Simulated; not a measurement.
# The band structure of 1T-SrI₂ monolayer

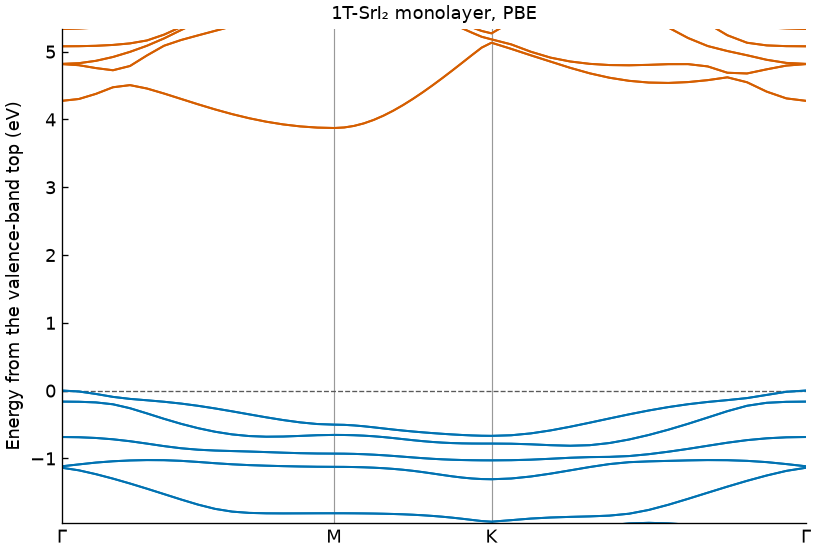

1T-SrI₂ monolayer, with a = 4.720 Å in the plane. The bands below were calculated with the PBE functional and spin–orbit coupling (a plane-wave cutoff of 420 eV and 12 × 12 × 1 k-points). Zero is the top of the valence band.

Along this path the valence-band top lies at Γ and the conduction-band bottom at M. The gap between them is 3.87 eV and indirect; the smallest vertical gap is 4.27 eV, at Γ. Gaps from PBE tend to fall short of measured ones, often by a third or more.

Run time: 1.7 min on 4 threads of AMD EPYC 7R43 (Zen 3), shared host (SCF and bands, PBE, spin-orbit, SrI2, 3 atoms, k-mesh 12×12×1, cutoff 420 eV).
